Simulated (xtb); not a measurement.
# CH5NOSSi (SMILES N[SiH](O)C=S): a chain of runs, part 2 of 2

xtb 6.7.1. Earlier steps stand in the parts before.

## Step 4: The doublet cation: an optimisation with harmonic vibrations at GFN2-xTB (ALPB ethylacetate) (run 3)

Input file .CHRG:

```
1
```

Input file .UHF:

```
1
```

Input file geom.xyz:

```xyz
10
CH5NOSSi
N     -1.44574    -0.36546     0.55262
Si     0.14417    -0.48290    -0.09375
O      1.22012    -0.69513     1.10070
C      0.82720     1.10586    -0.88548
S      0.09727     1.88796    -2.10438
H     -1.60045     0.21603     1.36341
H     -2.21644    -0.26560    -0.08827
H      0.12522    -1.55169    -1.08580
H      1.09765    -1.38667     1.74817
H      1.75098     1.53761    -0.50723
```

On the command line:

```sh
$ xtb geom.xyz --ohess tight --alpb ethylacetate > xtb.out 2> xtb.err
```

What it wrote:

```text
* xtb version 6.7.1
[...]
      * Solvation model:               ALPB
        Solvent                        ethylacetate
[...]
        Solvent mass                       7.2106E+01 g/mol
[...]
          :  # basis functions                  37          :
[...]
          :  # electrons                        29          :
[...]
          :  Hamiltonian                  GFN2-xTB          :
[...]
          :  net charge                          1          :
          :  unpaired electrons                  1          :
[...]
   *** convergence criteria satisfied after 14 iterations ***
[...]
   *** GEOMETRY OPTIMIZATION CONVERGED AFTER 17 ITERATIONS ***
[...]
   *** convergence criteria satisfied after 3 iterations ***
[...]
         ::                     SUMMARY                     ::
         :::::::::::::::::::::::::::::::::::::::::::::::::::::
         :: total energy             -16.289124711806 Eh    ::
         :: total w/o Gsasa/hb       -16.278565055572 Eh    ::
         :: gradient norm              0.000349786768 Eh/a0 ::
         :: HOMO-LUMO gap              1.209488766517 eV    ::
         ::.................................................::
         :: SCC energy               -16.454529395702 Eh    ::
         :: -> isotropic ES            0.119158429843 Eh    ::
         :: -> anisotropic ES         -0.004258730317 Eh    ::
         :: -> anisotropic XC          0.002958330767 Eh    ::
         :: -> dispersion             -0.005826721382 Eh    ::
         :: -> Gsolv                  -0.072730761305 Eh    ::
         ::    -> Gelec               -0.062171105070 Eh    ::
         ::    -> Gsasa               -0.008924084819 Eh    ::
         ::    -> Ghb                 -0.004054368122 Eh    ::
         ::    -> Gshift               0.002418796707 Eh    ::
[...]
        15        1.0000           -0.4251843             -11.5699 (HOMO)
        16                         -0.3807362             -10.3604 (LUMO)
[...]
     #   Z          covCN         q      C6AA      α(0)
     1   7 N        2.541    -0.346    28.942     7.990
     2  14 Si       3.407     0.547   104.921    20.131
     3   8 O        1.576    -0.413    21.151     6.206
     4   6 C        2.752    -0.075    29.847     8.946
     5  16 S        1.018     0.248   129.592    19.254
     6   1 H        0.860     0.240     0.922     1.504
     7   1 H        0.861     0.229     0.968     1.541
     8   1 H        0.922     0.028     2.621     2.532
     9   1 H        0.807     0.374     0.535     1.148
    10   1 H        0.926     0.168     1.276     1.767
[...]
molecular dipole:
                 x           y           z       tot (Debye)
 q only:       -0.206       0.168      -0.429
   full:       -0.077       0.348      -0.487       1.533
molecular quadrupole (traceless):
[...]
 projected vibrational frequencies (cm⁻¹)
eigval :       -0.00    -0.00    -0.00     0.00     0.00     0.00
eigval :       47.98   123.99   187.93   207.29   225.78   248.48
eigval :      282.11   423.79   461.48   555.99   606.81   637.40
eigval :      680.66   739.42   903.51   960.41  1029.92  1212.01
eigval :     1426.69  2376.24  2991.85  3434.77  3490.66  3600.83
 reduced masses (amu)
   1: 21.97   2: 16.99   3: 24.81   4: 21.34   5: 20.70   6: 21.36   7: 13.65   8: 15.74
   9: 11.60  10: 20.70  11:  7.58  12: 16.94  13:  3.38  14:  3.05  15: 16.47  16:  3.65
[...]
          | TOTAL ENERGY              -16.289124712839 Eh   |
          | TOTAL ENTHALPY            -16.218660217920 Eh   |
          | TOTAL FREE ENERGY         -16.260492065315 Eh   |
          | GRADIENT NORM               0.000349827455 Eh/α |
[...]
```

Standard error:

```text
normal termination of xtb
```

It also wrote xtbopt.xyz:

```text
10
 energy: -16.289124711806 gnorm: 0.000349786768 xtb: 6.7.1
N           -1.44542348948560       -0.19087978231007        0.49221684053584
Si           0.10357969509729       -0.58217887496670       -0.08130301486912
O            1.22168627583566       -0.68103381961704        1.05179387006031
C            0.78519866536668        1.10721099247059       -0.90582059241886
S            0.21363852235002        1.78031442139531       -2.20747319774089
H           -1.63813054575530        0.05425694972863        1.45259782060224
H           -2.26314188071599       -0.11566620243833       -0.09138393698911
H            0.12482675705413       -1.55603893680519       -1.15219116651710
H            1.29691475528658       -1.32159220060608        1.75795097858833
H            1.60083124498399        1.50561745323613       -0.31639760119927
```

It took 0.58 s on 1 thread of Intel Xeon Platinum 8488C (Sapphire Rapids), shared host.

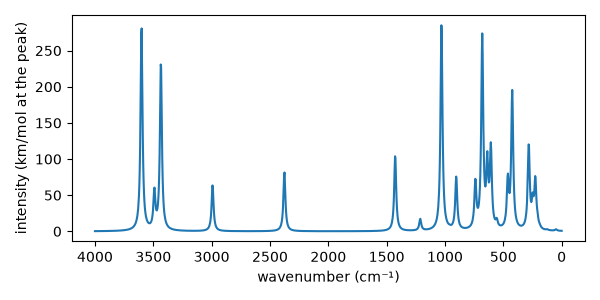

Harmonic infrared spectrum, unscaled, lines broadened by 10 cm⁻¹.

## Step 5: A single-point energy at GFN2-xTB (ALPB ethylacetate) (run 4)

Input file input.xyz:

```xyz
10
CH5NOSSi
N     -1.445424    -0.190888     0.492211
Si     0.103583    -0.582178    -0.081304
O      1.221686    -0.681029     1.051797
C      0.785196     1.107217    -0.905816
S      0.213637     1.780319    -2.207469
H     -1.638136     0.054246     1.452592
H     -2.263141    -0.115678    -0.091392
H      0.124839    -1.556036    -1.152193
H      1.296916    -1.321588     1.757953
H      1.600824     1.505626    -0.316389
```

On the command line:

```sh
$ xtb input.xyz --chrg 0 --alpb ethylacetate --sp -P 1 | tee run.log
```

What it wrote:

```text
* xtb version 6.7.1
[...]
      * Solvation model:               ALPB
        Solvent                        ethylacetate
[...]
        Solvent mass                       7.2106E+01 g/mol
[...]
          :  # basis functions                  37          :
[...]
          :  # electrons                        30          :
[...]
          :  Hamiltonian                  GFN2-xTB          :
[...]
          :  net charge                          0          :
          :  unpaired electrons                  0          :
[...]
   *** convergence criteria satisfied after 13 iterations ***
[...]
         ::                     SUMMARY                     ::
         :::::::::::::::::::::::::::::::::::::::::::::::::::::
         :: total energy             -16.670025011385 Eh    ::
         :: total w/o Gsasa/hb       -16.660770181827 Eh    ::
         :: gradient norm              0.086357226608 Eh/a0 ::
         :: HOMO-LUMO gap              1.124513265789 eV    ::
         ::.................................................::
         :: SCC energy               -16.835430006207 Eh    ::
         :: -> isotropic ES            0.054864059806 Eh    ::
         :: -> anisotropic ES          0.002960436806 Eh    ::
         :: -> anisotropic XC          0.005415412401 Eh    ::
         :: -> dispersion             -0.006606545065 Eh    ::
         :: -> Gsolv                  -0.014458113479 Eh    ::
         ::    -> Gelec               -0.005203283922 Eh    ::
         ::    -> Gsasa               -0.008924083024 Eh    ::
         ::    -> Ghb                 -0.002749543240 Eh    ::
         ::    -> Gshift               0.002418796707 Eh    ::
[...]
        15        2.0000           -0.3325636              -9.0495 (HOMO)
        16                         -0.2912385              -7.9250 (LUMO)
[...]
     #   Z          covCN         q      C6AA      α(0)
     1   7 N        2.541    -0.393    30.201     8.162
     2  14 Si       3.407     0.518   105.678    20.203
     3   8 O        1.576    -0.463    22.159     6.352
     4   6 C        2.752    -0.042    29.019     8.821
     5  16 S        1.018    -0.294   151.793    20.838
     6   1 H        0.860     0.190     1.158     1.686
     7   1 H        0.861     0.181     1.208     1.722
     8   1 H        0.922    -0.059     4.322     3.251
     9   1 H        0.807     0.337     0.619     1.236
    10   1 H        0.926     0.025     2.662     2.551
[...]
molecular dipole:
                 x           y           z       tot (Debye)
 q only:       -0.551      -1.529       1.659
   full:       -0.402      -1.491       1.884       6.192
molecular quadrupole (traceless):
[...]
          | TOTAL ENERGY              -16.670025011385 Eh   |
          | GRADIENT NORM               0.086357226608 Eh/α |
          | HOMO-LUMO GAP               1.124513265789 eV   |
           -------------------------------------------------
[...]
```

Standard error:

```text
normal termination of xtb
```

Run time: 0.047 s. Hardware: 1 thread of Intel Xeon Platinum 8488C (Sapphire Rapids), shared host.

## Step 6: Charged excitations at GFN1-xTB (ALPB ethylacetate) (run 5)

Input file mol.xyz:

```xyz
10

N     -1.44574    -0.36546     0.55262
Si     0.14417    -0.48290    -0.09375
O      1.22012    -0.69513     1.10070
C      0.82720     1.10586    -0.88548
S      0.09727     1.88796    -2.10438
H     -1.60045     0.21603     1.36341
H     -2.21644    -0.26560    -0.08827
H      0.12522    -1.55169    -1.08580
H      1.09765    -1.38667     1.74817
H      1.75098     1.53761    -0.50723
```

On the command line:

```sh
$ xtb mol.xyz --vipea --uhf 0 --alpb ethylacetate > run.log 2> xtb.err
```

What it wrote:

```text
* xtb version 6.7.1
[...]
      * Solvation model:               ALPB
        Solvent                        ethylacetate
[...]
        Solvent mass                       7.2106E+01 g/mol
[...]
          :  # basis functions                  42          :
[...]
          :  # electrons                        30          :
[...]
          :  Hamiltonian                  GFN1-xTB          :
[...]
          :  net charge                          0          :
          :  unpaired electrons                  0          :
[...]
   *** convergence criteria satisfied after 10 iterations ***
[...]
         ::                     SUMMARY                     ::
         :::::::::::::::::::::::::::::::::::::::::::::::::::::
         :: total energy             -18.335663535025 Eh    ::
         :: total w/o Gsasa/hb       -18.325908955987 Eh    ::
         :: gradient norm              0.036498038494 Eh/a0 ::
         :: HOMO-LUMO gap              1.497562787447 eV    ::
         ::.................................................::
         :: SCC energy               -18.487716155826 Eh    ::
         :: -> electrostatic           0.062412413873 Eh    ::
         :: -> Gsolv                  -0.015734186770 Eh    ::
         ::    -> Gelec               -0.005979607732 Eh    ::
         ::    -> Gsasa               -0.009951739034 Eh    ::
         ::    -> Ghb                 -0.004637466116 Eh    ::
         ::    -> Gshift               0.004834626112 Eh    ::
         :: repulsion energy           0.155882236656 Eh    ::
         :: dispersion energy         -0.003829615855 Eh    ::
         :: halogen bond corr.         0.000000000000 Eh    ::
[...]
        16        1.0000           -0.1771591              -4.8207 (HOMO)
        17                         -0.0834509              -2.2708 (LUMO)
[...]
     #   Z sym  total        # sym  WBO       # sym  WBO       # sym  WBO
 ---------------------------------------------------------------------------
     1   7 N    3.122 --     2 Si   1.190     7 H    0.932     6 H    0.928
     2  14 Si   4.976 --     4 C    1.294     3 O    1.279     1 N    1.190
                             8 H    0.940     5 S    0.166
     3   8 O    2.174 --     2 Si   1.279     9 H    0.851
     4   6 C    3.785 --     5 S    1.444     2 Si   1.294    10 H    0.962
     5  16 S    1.672 --     4 C    1.444     2 Si   0.166
     6   1 H    0.977 --     1 N    0.928
     7   1 H    0.973 --     1 N    0.932
     8   1 H    0.988 --     2 Si   0.940
     9   1 H    0.890 --     3 O    0.851
    10   1 H    1.030 --     4 C    0.962
 ---------------------------------------------------------------------------
[...]
          | TOTAL ENERGY              -18.574610257938 Eh   |
          | GRADIENT NORM               0.160331216795 Eh/α |
          | HOMO-LUMO GAP               2.549928782102 eV   |
           -------------------------------------------------
[...]
```

Standard error:

```text
normal termination of xtb
```

Wall time 0.072 s (1 thread of Intel Xeon Platinum 8488C (Sapphire Rapids), shared host).

## Step 7: What came out

This closing draws on all 2 parts.

| quantity | value |
| --- | --- |
| run 1, GFN2-xTB: total energy at the end | -16.68017 Eh |
| run 1, GFN2-xTB: dipole moment | 4.16 D |
| run 1, GFN2-xTB: HOMO energy | -9.50 eV |
| run 1, GFN2-xTB: LUMO energy | -8.50 eV |
| run 1, GFN2-xTB: HOMO–LUMO gap | 0.99 eV |
| run 1, GFN2-xTB: dispersion energy | -17.17 kJ/mol |
| run 1, GFN2-xTB: solvent term in the energy | -34.3 kJ/mol |
| run 1, GFN2-xTB: mean polarisability (D4 model) | 74.3 bohr³ |
| run 1, GFN2-xTB: lowest harmonic wavenumber | 42 cm⁻¹ |
| run 1, GFN2-xTB: highest harmonic wavenumber | 3640 cm⁻¹ |
| run 1, GFN2-xTB: zero-point energy | 165.3 kJ/mol |
| doublet cation, run 2: total energy | -16.28054 Eh |
| doublet cation, run 2: HOMO energy (partly filled) | -12.09 eV |
| doublet cation, run 2: LUMO energy | -10.88 eV |
| doublet cation, run 2: dispersion energy | -15.16 kJ/mol |
| doublet cation, run 2: solvent term in the energy | -192.6 kJ/mol |
| doublet cation, run 2: mean polarisability (D4 model) | 70.5 bohr³ |
| doublet cation, run 3: total energy at the end | -16.28912 Eh |
| doublet cation, run 3: HOMO energy (partly filled) | -11.57 eV |
| doublet cation, run 3: LUMO energy | -10.36 eV |
| doublet cation, run 3: dispersion energy | -15.30 kJ/mol |
| doublet cation, run 3: solvent term in the energy | -191.0 kJ/mol |
| doublet cation, run 3: mean polarisability (D4 model) | 71.0 bohr³ |
| doublet cation, run 3: lowest harmonic wavenumber | 48 cm⁻¹ |
| doublet cation, run 3: highest harmonic wavenumber | 3601 cm⁻¹ |
| doublet cation, run 3: zero-point energy | 160.6 kJ/mol |
| adiabatic ionisation energy (to the doublet cation, no zero-point term) | 10.641 eV |

In words: xTB total energies overstate such differences by several eV unless an empirical shift is taken off; none is applied here. The adiabatic ionisation energy (to the doublet cation, no zero-point term) is 10.64 eV (1027 kJ/mol). All 24 modes (run 1, GFN2-xTB) are real, so the shape is a minimum at this level. Mulliken charges (run 1, GFN2-xTB) run from -0.48 on O3 to +0.53 on Si2. All 24 modes (doublet cation, run 3) are real, so the shape is a minimum at this level. Mulliken charges (doublet cation, run 3) run from -0.41 on O3 to +0.55 on Si2.
